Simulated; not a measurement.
```sh
dft run in.yaml --threads 4 --pin off --events-out ev --progress --plain --max-ram 9574MiB
```

```yaml
crystal:
  periodic: [false, false, false]
  atoms:
    - {symbol: Si, position_ang: [-0.236009, -0.277690, -0.186888]}
    - {symbol: H, position_ang: [0.911924, 0.373680, -0.876718]}
    - {symbol: O, position_ang: [-1.566973, 0.669225, -0.509675]}
    - {symbol: C, position_ang: [-1.597265, 2.017115, -0.129811]}
    - {symbol: H, position_ang: [-0.065249, -0.261289, 1.292451]}
    - {symbol: H, position_ang: [-0.650877, -1.578039, -0.754165]}
    - {symbol: H, position_ang: [2.540691, -1.370453, 0.742968]}
    - {symbol: N, position_ang: [1.798404, -1.865896, 0.264267]}
    - {symbol: H, position_ang: [-2.552148, 2.449562, -0.438244]}
    - {symbol: H, position_ang: [-0.791816, 2.593661, -0.605358]}
    - {symbol: H, position_ang: [-1.503763, 2.136961, 0.958373]}
    - {symbol: H, position_ang: [2.180431, -2.232519, -0.599120]}
    - {symbol: H, position_ang: [1.532548, -2.654218, 0.841919]}
basis:
  gaussian: {orbitals: def2-TZVPP}
hamiltonian: {xc: lda}
```

The geometry was computed by an optimisation with PBE0-D4/def2-TZVP.

Work out the structure from the coordinates.

It has 13 atoms: 1 carbon, 9 hydrogen, 1 nitrogen, 1 oxygen and 1 silicon (CH9NOSi). Judged by distances it falls into 2 fragments: CH6OSi, NH3. The point group is Cs. Coordination: 1 Si tetrahedral; 1 O bent; 1 C tetrahedral; 1 N trigonal pyramidal.

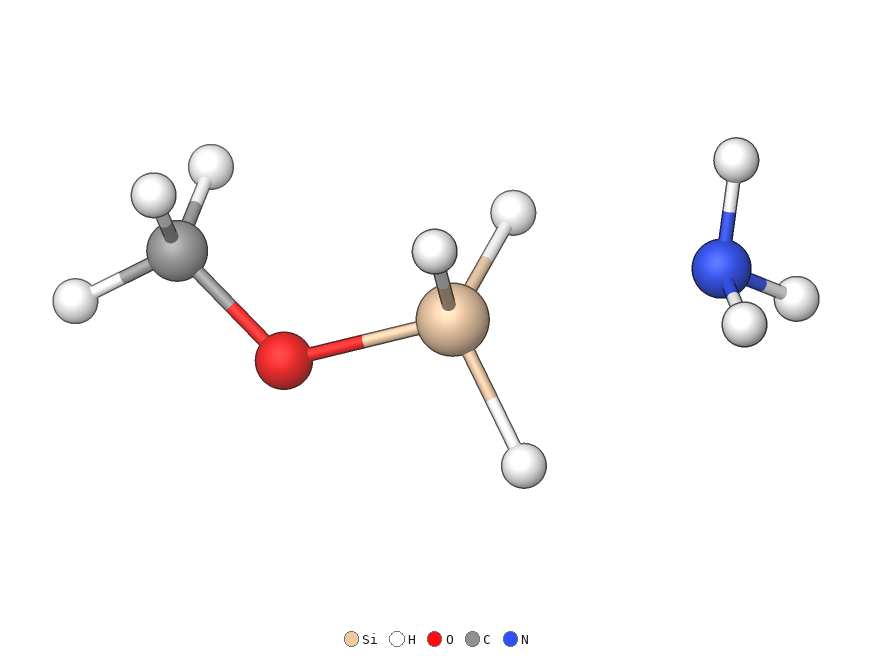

Run time: the run behind this (13 atoms in its input) took 1.1 s on 4 threads of Arm Neoverse V2. The host was shared with other jobs. The program was a development build.
